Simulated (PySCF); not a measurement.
## Run report: C$_{2}$H$_{3}$F$_{3}$O, geometry relaxation

C$_{2}$H$_{3}$F$_{3}$O, computed with B3LYP/pcSseg-1 tight geometry optimisation and Hessian, gas phase (PySCF 2.14.0).

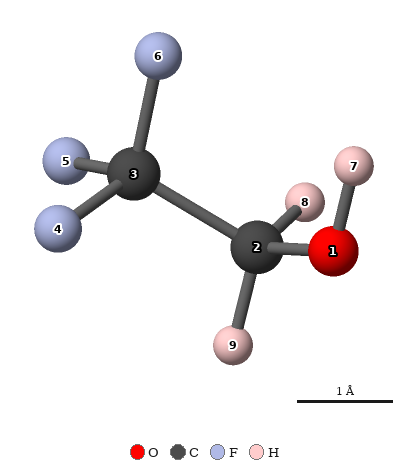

The starting structure (ball-and-stick view, seen at a tilt; atoms are numbered from 1 in the order of the input).

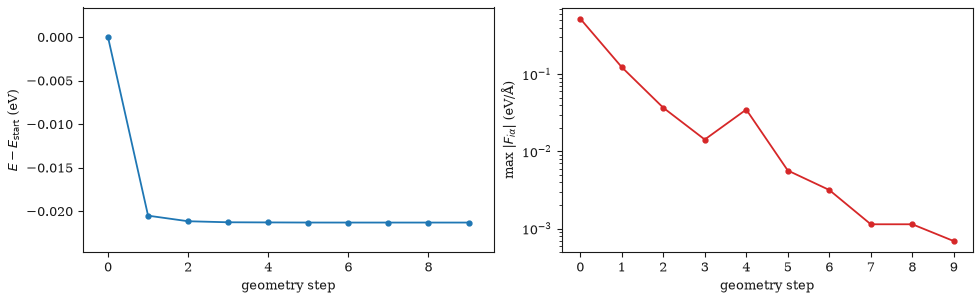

Progress of the relaxation, step by step (steps are counted from 0).

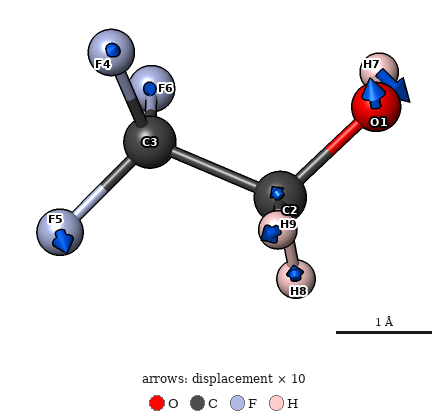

The starting structure with the displacements as blue arrows, magnified 10 times (ball-and-stick view, seen at a tilt). The two geometries are laid on each other by the best rigid fit. After 9 geometry steps the energy has fallen by 0.021 eV. Largest force component: 0.53 eV/Å at the start, 0.00069 eV/Å at the end. The largest move after the best rigid fit is that of H7, 0.047 Å. Largest moves by element: H 0.047 Å, O 0.036 Å, F 0.030 Å, C 0.016 Å. Among the contacts that change: O1–C2 1.391 → 1.405 Å, C3–F6 1.345 → 1.357 Å, C2–C3 1.532 → 1.520 Å, C3–F5 1.340 → 1.350 Å. (Atoms are counted from 1 in the order of the input.)

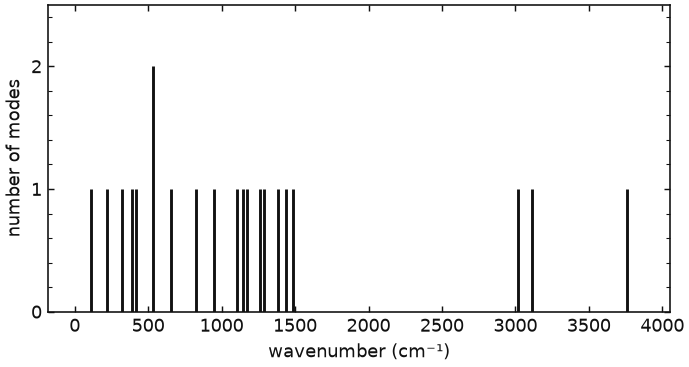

Harmonic vibrational wavenumbers from the force constants; neighbouring modes closer than 17 cm⁻¹ are counted in one stick. 21 modes from 112 to 3761 cm⁻¹, none imaginary.

These pictures come from the run below.

**The input**
```
{"job": {"xc": "B3LYP", "basis": "pcSseg-1", "grid": 2, "temperatures": [298.15, 300], "kind": "geom"}, "charge": 0, "multiplicity": 1}
O      1.550838     0.035913     0.472211
C      0.477720    -0.516409    -0.220084
C     -0.836237     0.208644     0.085822
F     -1.217646     0.093718     1.359023
F     -1.840133    -0.252509    -0.672334
F     -0.726819     1.525173    -0.169344
H      1.646990     0.970698     0.247578
H      0.616529    -0.486762    -1.310831
H      0.383004    -1.554490     0.107241
```

The first line tells a small driver script what to run in PySCF; the rest is the geometry in Å.

Run as:
```bash
OMP_NUM_THREADS=1 python <driver script> task.json out
```

**What the program printed**
```
step   0  E = -12319.7117407 eV  max force = 0.52659
step   1  E = -12319.7322437 eV  max force = 0.12395
step   2  E = -12319.7328839 eV  max force = 0.03692
step   3  E = -12319.7330029 eV  max force = 0.01429
step   4  E = -12319.7330189 eV  max force = 0.03493
step   5  E = -12319.7330331 eV  max force = 0.00567
step   6  E = -12319.7330350 eV  max force = 0.00317
step   7  E = -12319.7330353 eV  max force = 0.00114
step   8  E = -12319.7330353 eV  max force = 0.00114
step   9  E = -12319.7330353 eV  max force = 0.00069
harmonic wavenumbers (cm-1): 112.1 221.6 323.6 392.6 417.4 525.4 537.8 657.8 824.2 945.3 1106.1 1146.8 1175.2 1264.7 1290.9 1384.4 1437.9 1486.1 3016.0 3115.9 3761.2
```

**Trajectory as extended XYZ (Å, eV, eV/Å), 10 frames, from step=0 to step=9**
```
9
Properties=species:S:1:pos:R:3:forces:R:3 step=0 energy=-12319.71174
O     1.5508    0.0359    0.4722    0.4128   0.0233   0.4393
C     0.4777   -0.5164   -0.2201   -0.4215   0.1485  -0.1565
C    -0.8362    0.2086    0.0858    0.1654  -0.2381  -0.0699
F    -1.2176    0.0937    1.3590    0.0254  -0.1368   0.5184
F    -1.8401   -0.2525   -0.6723   -0.2335  -0.3161  -0.3615
F    -0.7268    1.5252   -0.1693    0.2407   0.5266  -0.1347
H     1.6470    0.9707    0.2476   -0.0520   0.0980  -0.1285
H     0.6165   -0.4868   -1.3108   -0.0765  -0.0767  -0.0346
H     0.3830   -1.5545    0.1072   -0.0608  -0.0287  -0.0720
9
Properties=species:S:1:pos:R:3:forces:R:3 step=1 energy=-12319.73224
O     1.5447    0.0373    0.5111    0.0031   0.1240  -0.0536
C     0.4698   -0.5026   -0.2154   -0.0456  -0.0370   0.0329
C    -0.8409    0.2087    0.0876    0.1035  -0.0214  -0.0222
F    -1.2054    0.0928    1.3755   -0.0289   0.0231  -0.0789
F    -1.8366   -0.2882   -0.6775    0.0166   0.0610   0.0611
F    -0.7319    1.5355   -0.1849   -0.0544  -0.0721   0.0264
H     1.6764    0.9559    0.2236   -0.0071  -0.1175   0.0426
H     0.6175   -0.4662   -1.3044    0.0003   0.0105  -0.0057
H     0.3606   -1.5493    0.0838    0.0126   0.0295  -0.0026
9
Properties=species:S:1:pos:R:3:forces:R:3 step=2 energy=-12319.73288
O     1.5487    0.0442    0.5005   -0.0148  -0.0175   0.0111
C     0.4698   -0.5057   -0.2128    0.0292   0.0064  -0.0106
C    -0.8376    0.2075    0.0881   -0.0369   0.0202   0.0079
F    -1.2179    0.0806    1.3698    0.0104   0.0001  -0.0072
F    -1.8323   -0.2724   -0.6878    0.0096  -0.0007   0.0042
F    -0.7244    1.5358   -0.1676    0.0029  -0.0143  -0.0004
H     1.6699    0.9617    0.2141    0.0033   0.0091  -0.0086
H     0.6115   -0.4795   -1.3033   -0.0005   0.0043   0.0021
H     0.3665   -1.5482    0.0982   -0.0031  -0.0076   0.0015
9
Properties=species:S:1:pos:R:3:forces:R:3 step=3 energy=-12319.73300
O     1.5455    0.0395    0.5082   -0.0049  -0.0016  -0.0028
C     0.4700   -0.5040   -0.2147    0.0014   0.0000   0.0048
C    -0.8386    0.2077    0.0873   -0.0143   0.0055   0.0028
F    -1.2101    0.0908    1.3721    0.0035  -0.0053   0.0078
F    -1.8362   -0.2821   -0.6780    0.0013  -0.0065  -0.0091
F    -0.7317    1.5337   -0.1806    0.0078   0.0066  -0.0008
H     1.6754    0.9558    0.2215    0.0039   0.0019  -0.0011
H     0.6158   -0.4685   -1.3043    0.0012  -0.0012   0.0003
H     0.3641   -1.5490    0.0878    0.0000   0.0006  -0.0019
9
Properties=species:S:1:pos:R:3:forces:R:3 step=4 energy=-12319.73302
O     1.5453    0.0417    0.5079    0.0075   0.0349  -0.0103
C     0.4698   -0.5037   -0.2132   -0.0088   0.0004   0.0019
C    -0.8396    0.2079    0.0880    0.0123  -0.0056  -0.0048
F    -1.2143    0.0859    1.3713   -0.0026   0.0005   0.0039
F    -1.8346   -0.2796   -0.6824   -0.0036  -0.0001  -0.0013
F    -0.7310    1.5346   -0.1751   -0.0011   0.0040   0.0003
H     1.6791    0.9560    0.2142   -0.0044  -0.0330   0.0127
H     0.6151   -0.4707   -1.3029    0.0011   0.0001  -0.0011
H     0.3644   -1.5481    0.0915   -0.0003  -0.0013  -0.0013
9
Properties=species:S:1:pos:R:3:forces:R:3 step=5 energy=-12319.73303
O     1.5457    0.0414    0.5071   -0.0013  -0.0034   0.0030
C     0.4697   -0.5038   -0.2135   -0.0003   0.0002  -0.0010
C    -0.8393    0.2079    0.0878    0.0057  -0.0024  -0.0008
F    -1.2132    0.0868    1.3716   -0.0019   0.0007  -0.0022
F    -1.8347   -0.2800   -0.6818   -0.0006   0.0027   0.0017
F    -0.7306    1.5346   -0.1761   -0.0021  -0.0011   0.0010
H     1.6774    0.9563    0.2165    0.0007   0.0024  -0.0014
H     0.6149   -0.4709   -1.3033    0.0000   0.0009   0.0000
H     0.3644   -1.5483    0.0910   -0.0001   0.0001  -0.0003
9
Properties=species:S:1:pos:R:3:forces:R:3 step=6 energy=-12319.73303
O     1.5454    0.0414    0.5077   -0.0006   0.0009  -0.0005
C     0.4697   -0.5037   -0.2135    0.0011  -0.0004   0.0002
C    -0.8393    0.2078    0.0878   -0.0032   0.0018   0.0006
F    -1.2132    0.0870    1.3715    0.0006  -0.0008  -0.0001
F    -1.8350   -0.2802   -0.6815    0.0008  -0.0001  -0.0009
F    -0.7311    1.5345   -0.1763    0.0011  -0.0002   0.0003
H     1.6780    0.9559    0.2161    0.0002  -0.0017   0.0011
H     0.6152   -0.4704   -1.3032    0.0002   0.0004   0.0001
H     0.3644   -1.5483    0.0907   -0.0003   0.0000  -0.0006
9
Properties=species:S:1:pos:R:3:forces:R:3 step=7 energy=-12319.73304
O     1.5454    0.0415    0.5077   -0.0001   0.0005   0.0000
C     0.4697   -0.5037   -0.2135   -0.0002   0.0001   0.0000
C    -0.8393    0.2078    0.0878    0.0001   0.0000  -0.0002
F    -1.2134    0.0868    1.3715   -0.0003  -0.0003  -0.0001
F    -1.8349   -0.2801   -0.6816    0.0001   0.0004  -0.0006
F    -0.7311    1.5345   -0.1762    0.0003   0.0003   0.0004
H     1.6782    0.9558    0.2159    0.0001  -0.0011   0.0009
H     0.6152   -0.4704   -1.3032    0.0003   0.0004  -0.0001
H     0.3644   -1.5482    0.0908   -0.0002  -0.0001  -0.0005
9
Properties=species:S:1:pos:R:3:forces:R:3 step=8 energy=-12319.73304
O     1.5454    0.0415    0.5077   -0.0001   0.0005   0.0000
C     0.4697   -0.5037   -0.2135   -0.0002   0.0001   0.0000
C    -0.8393    0.2078    0.0878    0.0001   0.0000  -0.0002
F    -1.2134    0.0868    1.3715   -0.0003  -0.0003  -0.0001
F    -1.8349   -0.2801   -0.6816    0.0001   0.0004  -0.0006
F    -0.7311    1.5345   -0.1762    0.0003   0.0003   0.0004
H     1.6782    0.9558    0.2159    0.0001  -0.0011   0.0009
H     0.6152   -0.4704   -1.3032    0.0003   0.0004  -0.0001
H     0.3644   -1.5482    0.0908   -0.0002  -0.0001  -0.0005
9
Properties=species:S:1:pos:R:3:forces:R:3 step=9 energy=-12319.73304
O     1.5454    0.0415    0.5078   -0.0001  -0.0004   0.0003
C     0.4697   -0.5037   -0.2135    0.0000   0.0000  -0.0001
C    -0.8394    0.2078    0.0878    0.0000   0.0001  -0.0001
F    -1.2134    0.0868    1.3715   -0.0003  -0.0003  -0.0002
F    -1.8349   -0.2801   -0.6816    0.0001   0.0005  -0.0005
F    -0.7311    1.5345   -0.1761    0.0002   0.0002   0.0004
H     1.6783    0.9558    0.2158    0.0001  -0.0003   0.0007
H     0.6152   -0.4704   -1.3032    0.0002   0.0004  -0.0001
H     0.3644   -1.5482    0.0908   -0.0002  -0.0001  -0.0005
```

**Key numbers**

| quantity | value |
| --- | --- |
| outcome | converged |
| wavenumbers, lowest and highest | 112 and 3761 cm⁻¹ |
| hardware | 1 CPU thread, shared host |
| wall time | 3.8 min |
| peak memory | 0.56 GiB |

Hardware used: one thread of AMD EPYC 9R45. The machine was shared with other jobs.
